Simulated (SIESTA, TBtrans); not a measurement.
# Transport through 5 atomic layers of ZnSe(001), Se-terminated, between Ag(100) leads (relaxed at zero bias, lead layers held), part 2 of 3

Which level of theory is enough for the transmission of 5 atomic layers of ZnSe(001), Se-terminated, between Ag(100) leads (relaxed at zero bias, lead layers held)? The current runs along the third cell vector; the first and last atoms are layers of the leads.

SIESTA 5.4.2 and TBtrans 5.4.2; PBE, numerical atomic orbitals (DZP), PseudoDojo norm-conserving files converted to PSML; other levels are named step by step (the session's first sound run).

So far. Step 2 (Relaxation with the leads held): The path lists 7 of the run's 8 geometries; the energy of the last one is missing from the table. From the first geometry to the last the energy changes by -0.130 eV.

## 3. The electrode

This step: PBE, numerical atomic orbitals (DZP), PseudoDojo norm-conserving files converted to PSML; periodic bulk run (SIESTA 5.4.2).

System of this step: principal layer of the lead. The cell holds 8 atoms: 8 Ag. Cell: a = 4.150 Å, b = 4.150 Å, c = 8.300 Å, α = 90.0°, β = 90.0°, γ = 90.0°. The structure's axis is c.

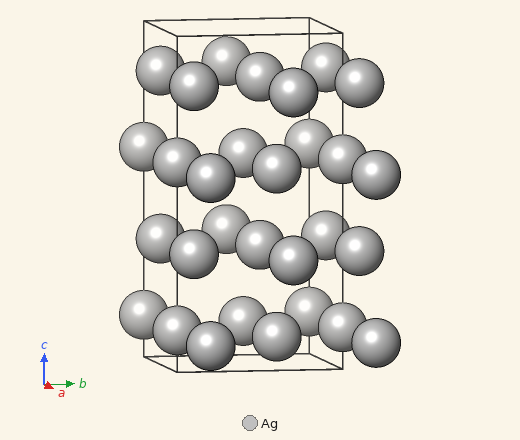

The cell of this step (silver light grey). 2×1×1 cells are drawn. Some periodic images of atoms are drawn too.

First the electrode alone: a periodic run of one principal layer, saved for the self-energies. Its Fermi level is the reference for all that follows.

ELEC.fdf

```
SystemLabel ELEC
NumberOfAtoms 8
NumberOfSpecies 3
%block ChemicalSpeciesLabel
  1 47 Ag
  2 34 Se
  3 30 Zn
%endblock ChemicalSpeciesLabel
LatticeConstant 1.0 Ang
%block LatticeVectors
  4.150000 0.000000 0.000000
  0.000000 4.150000 0.000000
  0.000000 0.000000 8.300000
%endblock LatticeVectors
AtomicCoordinatesFormat Ang
%block AtomicCoordinatesAndAtomicSpecies
  0.000000 0.000000 1.037500 1
  2.075000 2.075000 1.037500 1
  2.075000 0.000000 3.112500 1
  0.000000 2.075000 3.112500 1
  0.000000 0.000000 5.187500 1
  2.075000 2.075000 5.187500 1
  2.075000 0.000000 7.262500 1
  0.000000 2.075000 7.262500 1
%endblock AtomicCoordinatesAndAtomicSpecies
XC.Functional GGA
XC.Authors PBE
PAO.BasisSize DZP
PAO.EnergyShift 0.01 Ry
PAO.SplitNorm 0.15
Mesh.Cutoff 300 Ry
ElectronicTemperature 300 K
Spin non-polarized
MaxSCFIterations 200
SCF.MustConverge true
SCF.DM.Tolerance 0.0001
SCF.H.Tolerance 0.001 eV
SCF.Mixer.Method Pulay
SCF.Mixer.Weight 0.05
SCF.Mixer.History 10
WriteMullikenPop 1
%block kgrid.MonkhorstPack
  6 0 0 0.0
  0 6 0 0.0
  0 0 12 0.0
%endblock kgrid.MonkhorstPack
Diag.ParallelOverK true
TS.HS.Save true
TS.DE.Save true
```

Run with:

```bash
OMP_NUM_THREADS=1 mpirun -n 4 siesta ELEC.fdf > periodic.lead.out
```

What it wrote:

```text
[set-up: chosen lines alone; mixer, timer, moment and ruler lines and repeats of a warning are left out throughout]
                           *  WELCOME TO SIESTA  *
reinit: Reading from file ELEC.fdf
reinit: System Label: ELEC
Semicore shell(s) with  8 electrons included in the valence for Ag
Semicore shell(s) with 10 electrons included in the valence for Se
Semicore shell(s) with  8 electrons included in the valence for Zn
%block PAO.Basis                 # Define Basis set
# WARNING: This information might be incomplete!
Ag                    5                    # Species label, number of l-shells
 n=4   0   1                         # n, l, Nzeta
   2.481
   1.000
 n=5   0   2                         # n, l, Nzeta
   6.899      5.057
   1.000      1.000
 n=4   1   1                         # n, l, Nzeta
   2.799
   1.000
 n=5   1   1                         # n, l, Nzeta
   6.899
   1.000
 n=4   2   2                         # n, l, Nzeta
   4.369      2.859
   1.000      1.000
Se                    4                    # Species label, number of l-shells
 n=4   0   2                         # n, l, Nzeta
   4.566      3.195
   1.000      1.000
 n=4   1   2                         # n, l, Nzeta
   5.831      4.139
   1.000      1.000
 n=3   2   1                         # n, l, Nzeta
   2.360
   1.000
 n=4   2   1                         # n, l, Nzeta
   5.831
   1.000
Zn                    5                    # Species label, number of l-shells
 n=3   0   1                         # n, l, Nzeta
   2.063
   1.000
 n=4   0   2                         # n, l, Nzeta
   5.524      3.917
   1.000      1.000
 n=3   1   1                         # n, l, Nzeta
   2.281
   1.000
 n=4   1   1                         # n, l, Nzeta
   5.524
   1.000
 n=3   2   2                         # n, l, Nzeta
   3.525      2.132
   1.000      1.000
%endblock PAO.Basis
siesta: System type = bulk
initatomlists: Number of atoms, orbitals, and projectors:      8   152   144
redata: Spin configuration                          = none
redata: Mesh Cutoff                                 =   300.0000 Ry
redata: Max. number of SCF Iter                     =      200
Total number of electrons:   152.000000
siesta: k-grid: Number of k-points = 240
Attempting to read DM from file... Failed...
InitMesh: MESH = 48 x 48 x 90 = 207360
InitMesh: Mesh cutoff (required, used) =   300.000   324.961 Ry
[...]
iscf     Eharris(eV)        E_KS(eV)     FreeEng(eV)     dDmax    Ef(eV) dHmax(eV)
   scf:    1   -33626.765966   -33702.367965   -33702.377704  1.337438 -0.231572 13.179161
   scf:    2   -33720.193649   -33711.501987   -33711.512047  0.179377 -0.526206 11.363731
   scf:    3   -33748.043763   -33737.054961   -33737.061455  0.850529 -1.933627  0.555335
   scf:    4   -33736.408120   -33736.864621   -33736.870431  0.087527 -2.103785  1.002022
   scf:    5   -33737.217442   -33737.090571   -33737.097038  0.108393 -2.141066  0.178286
   scf:    6   -33737.091818   -33737.094392   -33737.100808  0.011917 -2.100508  0.074583
   scf:    7   -33737.095800   -33737.095522   -33737.101974  0.007305 -2.106330  0.007785
mix: Pulay -- inversion failed, > SVD [rank/size] 3 / 6
   scf:    8   -33737.095524   -33737.095523   -33737.101975  0.000057 -2.106058  0.007202
   scf:    9   -33737.095532   -33737.095528   -33737.101979  0.000145 -2.106015  0.005878
   scf:   10   -33737.095534   -33737.095531   -33737.101982  0.000119 -2.105980  0.004802
   scf:   11   -33737.095535   -33737.095533   -33737.101983  0.000097 -2.105953  0.003923
   scf:   12   -33737.095536   -33737.095535   -33737.101985  0.000100 -2.105977  0.003268
   scf:   13   -33737.095541   -33737.095539   -33737.101987  0.000335 -2.105829  0.000022
   scf:   14   -33737.095539   -33737.095539   -33737.101987  0.000000 -2.105829  0.000021
SCF Convergence by DM+H criterion
max |DM_out - DM_in|         :     0.0000002941
max |H_out - H_in|      (eV) :     0.0000211428
SCF cycle converged after 14 iterations
[...]
siesta: E_KS(eV) =           -33737.0955
[...]
Max    0.000479    constrained
[...]
siesta: Final energy (eV):
siesta:  Band Struct. =   -4818.943454
siesta:       Kinetic =   11528.622797
siesta:       Hartree =    7948.866836
siesta:         Edftu =       0.000000
siesta:       Eso     =       0.000000
siesta:    Ext. field =       0.000000
siesta:         Exch. =   -4763.548441
siesta:         Corr. =    -275.729129
siesta:     Bulk bias =       0.000000
siesta:   Exch.-corr. =   -5039.277570
siesta:  Ion-electron =  -28027.602796
siesta:       Ion-ion =  -20147.704805
siesta:       Ekinion =       0.000000
siesta: D3 dispersion =       0.000000
siesta:         Total =  -33737.095539
siesta:         Fermi =      -2.105829
[...]
WARNING: BASIS_ENTHALPY and BASIS_HARRIS_ENTHALPY files are deprecated. They will be removed in future releases.
[...]
Mulliken Atomic Populations:
Atom #   charge [q] valence [e]  Species
     1    -0.000000   19.000000  Ag
     2     0.000000   19.000000  Ag
     3    -0.000000   19.000000  Ag
     4     0.000000   19.000000  Ag
     5    -0.000000   19.000000  Ag
     6     0.000000   19.000000  Ag
     7    -0.000000   19.000000  Ag
     8     0.000000   19.000000  Ag
--------------------
 Total     0.000000
[...]
Job completed
Job completed
```

The job ended after 26 s (4 MPI ranks of Arm Neoverse V1, shared host; peak memory 0.83 GiB).

This step gave:

- free energy: -33737.1020 eV
- Fermi energy: -2.106 eV
- orbitals: 152
- largest coupling past the next principal layer: 0 eV

SIESTA lists orbital radii in bohr. The longest on the lead's atoms, 6.90 bohr, is 3.65 Å, so two such orbitals overlap up to 7.30 Å; the nearest atoms of layers two apart are 10.58 Å apart. The projectors of the pseudopotentials let the Hamiltonian reach a little farther than the overlap.

A principal layer may touch only the next one. The stored Hamiltonian has no element past the next layer.

## 4. Self-consistent junction, 0 V, case PBE, DZP, periodic

This step: PBE, numerical atomic orbitals (DZP), PseudoDojo norm-conserving files converted to PSML; periodic run of the junction (SIESTA 5.4.2).

System of this step: 5 atomic layers of ZnSe(001), Se-terminated, between Ag(100) leads as built, then relaxed. The cell holds 31 atoms: 26 Ag, 3 Se and 2 Zn. Cell: a = 4.150 Å, b = 4.150 Å, c = 34.072 Å, α = 90.0°, β = 90.0°, γ = 90.0°. Regions: left electrode layer, 8 atoms (8 Ag); scattering region, 15 atoms (10 Ag, 3 Se and 2 Zn); right electrode layer, 8 atoms (8 Ag). The structure's axis is c.

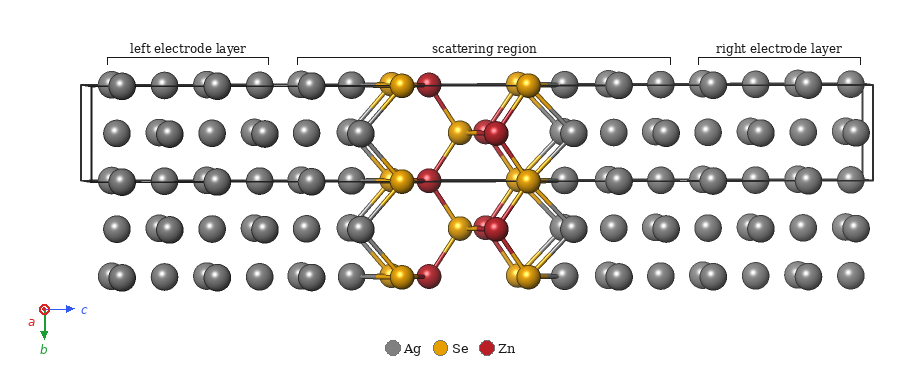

The cell of this step (silver grey, selenium orange, zinc red). 1×2×1 cells are drawn. Some periodic images of atoms are drawn too.

The junction runs as a periodic cell, and its Hamiltonian is saved for the transmission.

DEV.fdf

```
SystemLabel DEV
NumberOfAtoms 31
NumberOfSpecies 3
%block ChemicalSpeciesLabel
  1 47 Ag
  2 34 Se
  3 30 Zn
%endblock ChemicalSpeciesLabel
LatticeConstant 1.0 Ang
%block LatticeVectors
  4.150000 0.000000 0.000000
  0.000000 4.150000 0.000000
  0.000000 0.000000 34.072025
%endblock LatticeVectors
AtomicCoordinatesFormat Ang
%block AtomicCoordinatesAndAtomicSpecies
  0.000000 0.000000 1.037500 1
  2.075000 2.075000 1.037500 1
  2.075000 0.000000 3.112500 1
  0.000000 2.075000 3.112500 1
  0.000000 0.000000 5.187500 1
  2.075000 2.075000 5.187500 1
  2.075000 0.000000 7.262500 1
  0.000000 2.075000 7.262500 1
  -0.000000 -0.000000 9.299968 1
  2.075000 2.075000 9.304204 1
  2.075000 0.000000 11.269551 1
  -0.000000 2.075000 11.443450 1
  0.000000 0.000000 13.242158 2
  2.075000 -0.000000 14.644189 3
  2.075000 2.075000 15.996858 2
  -0.000000 2.075000 17.343516 3
  -0.000000 -0.000000 18.757587 2
  2.075000 0.000000 20.556711 1
  0.000000 2.075000 20.730157 1
  0.000000 0.000000 22.702283 1
  2.075000 2.075000 22.698672 1
  2.075000 -0.000000 24.750966 1
  -0.000000 2.075000 24.752436 1
  0.000000 0.000000 26.809525 1
  2.075000 2.075000 26.809525 1
  2.075000 0.000000 28.884525 1
  0.000000 2.075000 28.884525 1
  0.000000 0.000000 30.959525 1
  2.075000 2.075000 30.959525 1
  2.075000 0.000000 33.034525 1
  0.000000 2.075000 33.034525 1
%endblock AtomicCoordinatesAndAtomicSpecies
XC.Functional GGA
XC.Authors PBE
PAO.BasisSize DZP
PAO.EnergyShift 0.01 Ry
PAO.SplitNorm 0.15
Mesh.Cutoff 300 Ry
ElectronicTemperature 300 K
Spin non-polarized
MaxSCFIterations 200
SCF.MustConverge true
SCF.DM.Tolerance 0.0001
SCF.H.Tolerance 0.001 eV
SCF.Mixer.Method Pulay
SCF.Mixer.Weight 0.05
SCF.Mixer.History 10
WriteMullikenPop 1
%block kgrid.MonkhorstPack
  6 0 0 0.0
  0 6 0 0.0
  0 0 2 0.0
%endblock kgrid.MonkhorstPack
%block TS.Elecs
  Left
  Right
%endblock TS.Elecs
%block TS.Elec.Left
  HS ELEC.TSHS
  DM-init bulk
  chemical-potential Left
  semi-inf-direction -A3
  electrode-position 1
  bulk true
  Eta 0.0001 eV
  Out-of-core true
  tbt.Out-of-core false
%endblock TS.Elec.Left
%block TS.Elec.Right
  HS ELEC.TSHS
  DM-init bulk
  chemical-potential Right
  semi-inf-direction +A3
  electrode-position end -1
  bulk true
  Eta 0.0001 eV
  Out-of-core true
  tbt.Out-of-core false
%endblock TS.Elec.Right
%block TS.ChemPots
  Left
  Right
%endblock TS.ChemPots
%block TS.ChemPot.Left
  mu V/2
  contour.eq
    begin
      C-Left
      T-Left
    end
%endblock TS.ChemPot.Left
%block TS.Contour.C-Left
  part circle
  from -150.0 eV + V/2 to -10 kT + V/2
  points 40
  method g-legendre
%endblock TS.Contour.C-Left
%block TS.Contour.T-Left
  part tail
  from prev to inf
  points 10
  method g-fermi
%endblock TS.Contour.T-Left
%block TS.ChemPot.Right
  mu -V/2
  contour.eq
    begin
      C-Right
      T-Right
    end
%endblock TS.ChemPot.Right
%block TS.Contour.C-Right
  part circle
  from -150.0 eV - V/2 to -10 kT - V/2
  points 40
  method g-legendre
%endblock TS.Contour.C-Right
%block TS.Contour.T-Right
  part tail
  from prev to inf
  points 10
  method g-fermi
%endblock TS.Contour.T-Right
TS.Elecs.Neglect.Principal true
TS.Contours.Eq.Pole 2.5 eV
%block TS.Contours.nEq
  neq
%endblock TS.Contours.nEq
%block TS.Contour.nEq.neq
  part line
  from -|V|/2 - 5 kT to |V|/2 + 5 kT
  delta 0.02 eV
  method mid-rule
%endblock TS.Contour.nEq.neq
Diag.ParallelOverK true
SaveElectrostaticPotential true
DM.UseSaveDM true
SolutionMethod diagon
TS.HS.Save true
```

Run with:

```bash
OMP_NUM_THREADS=1 mpirun -n 4 siesta DEV.fdf > periodic.scf0.out
```

What it wrote:

```text
[set-up: chosen lines alone; mixer, timer, moment and ruler lines and repeats of a warning are left out throughout]
                           *  WELCOME TO SIESTA  *
reinit: Reading from file DEV.fdf
reinit: System Label: DEV
Semicore shell(s) with  8 electrons included in the valence for Ag
Semicore shell(s) with 10 electrons included in the valence for Se
Semicore shell(s) with  8 electrons included in the valence for Zn
# WARNING: This information might be incomplete!
siesta: System type = bulk
initatomlists: Number of atoms, orbitals, and projectors:     31   586   558
redata: Spin configuration                          = none
redata: Mesh Cutoff                                 =   300.0000 Ry
redata: Max. number of SCF Iter                     =      200
Total number of electrons:   582.000000
siesta: k-grid: Number of k-points = 46
Attempting to read DM from file... Failed...
InitMesh: MESH = 48 x 48 x 360 = 829440
InitMesh: Mesh cutoff (required, used) =   300.000   308.540 Ry
[...]
iscf     Eharris(eV)        E_KS(eV)     FreeEng(eV)     dDmax    Ef(eV) dHmax(eV)
   scf:    1  -130404.693196  -130747.874104  -130747.904676  1.475225 -0.256906 35.456789
   scf:    2  -130849.483485  -130804.790113  -130804.810624  0.221572 -0.691774 27.262451
   scf:    3  -130837.718922  -130826.455880  -130826.478785  0.126509 -0.830548 23.076353
   scf:    4  -130907.005606  -130876.484006  -130876.505567  0.308404 -1.508613 25.159755
   scf:    5  -130914.676960  -130897.436378  -130897.452676  0.204808 -1.798033 21.072015
   scf:    6  -130913.110013  -130907.369975  -130907.384952  0.180505 -2.018404 14.963853
   scf:    7  -130911.219878  -130909.903088  -130909.919009  0.051115 -2.076522 10.965460
   scf:    8  -130911.927552  -130912.060820  -130912.077892  0.066065 -2.121428  1.184722
   scf:    9  -130912.162151  -130912.131917  -130912.148595  0.013375 -2.118830  1.129359
   scf:   10  -130911.998267  -130912.100729  -130912.116885  0.019141 -2.149095  1.516605
   scf:   11  -130912.054306  -130912.137563  -130912.154634  0.012119 -2.165551  0.927537
   scf:   12  -130912.167726  -130912.160989  -130912.177792  0.020514 -2.191963  0.637605
   scf:   13  -130912.160191  -130912.164067  -130912.181009  0.004002 -2.199718  0.293695
   scf:   14  -130912.166039  -130912.168094  -130912.184872  0.009530 -2.207885  0.391280
   scf:   15  -130912.171038  -130912.170131  -130912.186980  0.006801 -2.223413  0.055423
   scf:   16  -130912.170240  -130912.170224  -130912.187089  0.000503 -2.224262  0.017267
   scf:   17  -130912.170255  -130912.170240  -130912.187106  0.000176 -2.224601  0.014209
   scf:   18  -130912.170340  -130912.170297  -130912.187164  0.000943 -2.226288  0.005713
   scf:   19  -130912.170307  -130912.170303  -130912.187170  0.000189 -2.226652  0.004848
   scf:   20  -130912.170305  -130912.170304  -130912.187172  0.000158 -2.226877  0.003050
   scf:   21  -130912.170306  -130912.170305  -130912.187173  0.000048 -2.226941  0.002901
   scf:   22  -130912.170308  -130912.170307  -130912.187174  0.000107 -2.227063  0.001598
   scf:   23  -130912.170308  -130912.170307  -130912.187175  0.000080 -2.227070  0.001050
   scf:   24  -130912.170307  -130912.170307  -130912.187175  0.000018 -2.227079  0.000982
SCF Convergence by DM+H criterion
max |DM_out - DM_in|         :     0.0000177362
max |H_out - H_in|      (eV) :     0.0009817370
SCF cycle converged after 24 iterations
[...]
siesta: E_KS(eV) =          -130912.1703
[...]
Max    0.122567    constrained
[...]
siesta: Final energy (eV):
siesta:  Band Struct. =  -19092.888884
siesta:       Kinetic =   48953.034487
siesta:       Hartree =   51201.222199
siesta:         Edftu =       0.000000
siesta:       Eso     =       0.000000
siesta:    Ext. field =       0.000000
siesta:         Exch. =  -18521.608533
siesta:         Corr. =   -1061.609221
siesta:     Bulk bias =       0.000000
siesta:   Exch.-corr. =  -19583.217754
siesta:  Ion-electron = -153966.787155
siesta:       Ion-ion =  -57516.422084
siesta:       Ekinion =       0.000000
siesta: D3 dispersion =       0.000000
siesta:         Total = -130912.170307
siesta:         Fermi =      -2.227079
siesta: Atomic forces (eV/Ang):
siesta:      1   -0.000000    0.000000    0.040187
siesta:      2    0.000000    0.000000    0.027364
siesta:      3   -0.000000   -0.000000   -0.031418
siesta:      4    0.000000   -0.000000   -0.023542
siesta:      5   -0.000000    0.000000    0.026221
siesta:      6   -0.000000    0.000000   -0.027563
siesta:      7    0.000000   -0.000000   -0.114234
siesta:      8   -0.000000   -0.000000   -0.114141
siesta:      9    0.000000    0.000000    0.078760
siesta:     10   -0.000000   -0.000000    0.000989
siesta:     11    0.000000   -0.000000    0.009155
siesta:     12   -0.000000    0.000000   -0.032395
siesta:     13    0.000000   -0.000000   -0.122567
siesta:     14   -0.000000   -0.000000   -0.038750
siesta:     15    0.000000   -0.000000   -0.011263
siesta:     16   -0.000000    0.000000    0.096939
siesta:     17   -0.000000    0.000000    0.083182
siesta:     18    0.000000    0.000000    0.036592
siesta:     19    0.000000   -0.000000   -0.008620
siesta:     20    0.000000    0.000000   -0.057082
siesta:     21    0.000000    0.000000    0.015778
siesta:     22   -0.000000   -0.000000    0.038430
siesta:     23   -0.000000    0.000000    0.027252
siesta:     24    0.000000    0.000000    0.011955
siesta:     25    0.000000   -0.000000    0.066552
siesta:     26    0.000000    0.000000    0.030990
siesta:     27    0.000000   -0.000000    0.038487
siesta:     28    0.000000    0.000000   -0.036569
siesta:     29    0.000000   -0.000000   -0.023524
siesta:     30    0.000000   -0.000000    0.004023
siesta:     31    0.000000   -0.000000    0.001416
siesta: ----------------------------------------
siesta:    Tot    0.000000    0.000000   -0.007397
[...]
WARNING: BASIS_ENTHALPY and BASIS_HARRIS_ENTHALPY files are deprecated. They will be removed in future releases.
[...]
Mulliken Atomic Populations:
Atom #   charge [q] valence [e]  Species
     1    -0.001230   19.001230  Ag
     2     0.000936   18.999064  Ag
     3    -0.001075   19.001075  Ag
     4    -0.000832   19.000832  Ag
     5     0.002160   18.997840  Ag
     6     0.004559   18.995441  Ag
     7    -0.000589   19.000589  Ag
     8    -0.008813   19.008813  Ag
     9    -0.024455   19.024455  Ag
    10    -0.040331   19.040331  Ag
    11    -0.039795   19.039795  Ag
    12     0.107239   18.892761  Ag
    13    -0.283748   16.283748  Se
    14     0.522557   19.477443  Zn
    15    -0.475649   16.475649  Se
    16     0.522042   19.477958  Zn
    17    -0.282705   16.282705  Se
    18     0.106296   18.893704  Ag
    19    -0.038792   19.038792  Ag
    20    -0.022426   19.022426  Ag
    21    -0.038798   19.038798  Ag
    22    -0.009445   19.009445  Ag
    23    -0.001023   19.001023  Ag
    24     0.000535   18.999465  Ag
    25     0.002890   18.997110  Ag
    26     0.000072   18.999928  Ag
    27    -0.000076   19.000076  Ag
    28    -0.001187   19.001187  Ag
    29     0.000995   18.999005  Ag
    30     0.000351   18.999649  Ag
    31     0.000341   18.999659  Ag
--------------------
 Total    -0.000000
[...]
Job completed
Job completed
```

Run time: 4.4 min. Hardware: 4 MPI ranks; peak memory 1.3 GiB.

This step gave:

| Item | Value |
| --- | --- |
| free energy | -130912.1872 eV |
| Fermi energy | -2.227 eV |
| orbitals | 586 |
| lead step | -0.01849 eV |

This run is periodic; the leads' self-energies come in only at the next step. Counted from each run's Fermi level, the end layer's on-site energies lie 0.018 eV from those of the bulk electrode, a small step on average.

(Continued in part 3 of 3.)

[Logs are printed without paths, hosts, clocks, repeated set-up lines and the standing remarks that a program may print on its own settings, such as how far it seeks lower states.]

[Hosts, paths, dates, database ids (printed as entryN), source tags and the programs' standing remarks are cut or masked in the printed files.]

[The hand estimate by Mott's formula is printed only where it lies within 25 % of the full integral.]
